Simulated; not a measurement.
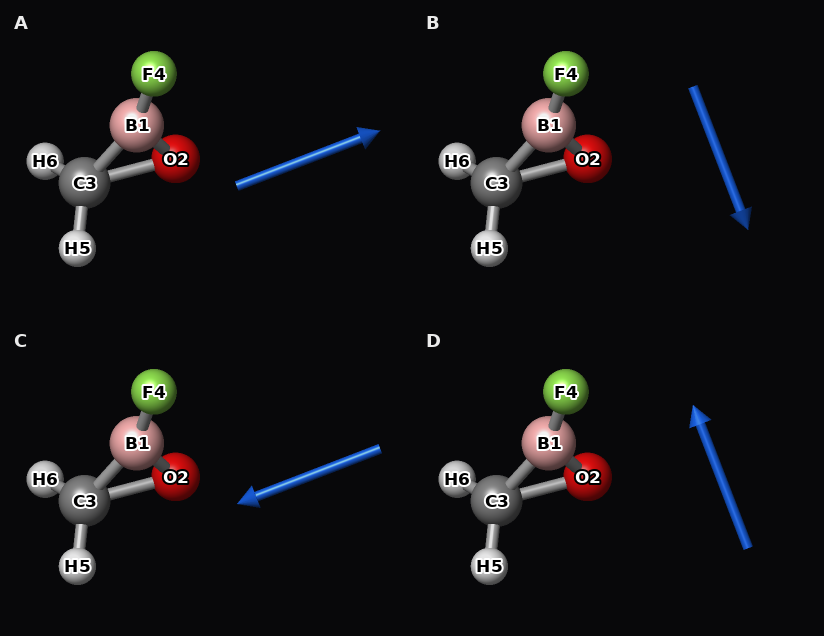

The same molecule four times, each with an arrow. The geometry was computed by an optimisation with PBE0-D4/def2-TZVP. Level of theory: RKS PBE0-D4/def2-TZVP.

Which arrow points along the dipole moment, from the negative to the positive end?

C. The dipole moment is 1.62 D; it points from the side of F4 to the side of H5, H6 (the outermost atoms at the two ends).

Timing: the PBE0-D4/def2-TZVP vibrational analysis behind this (6 atoms in its input) needed 51 s (wall time) on 4 threads of Intel Xeon at 2.5 GHz. The host was shared, and the program was a development build.
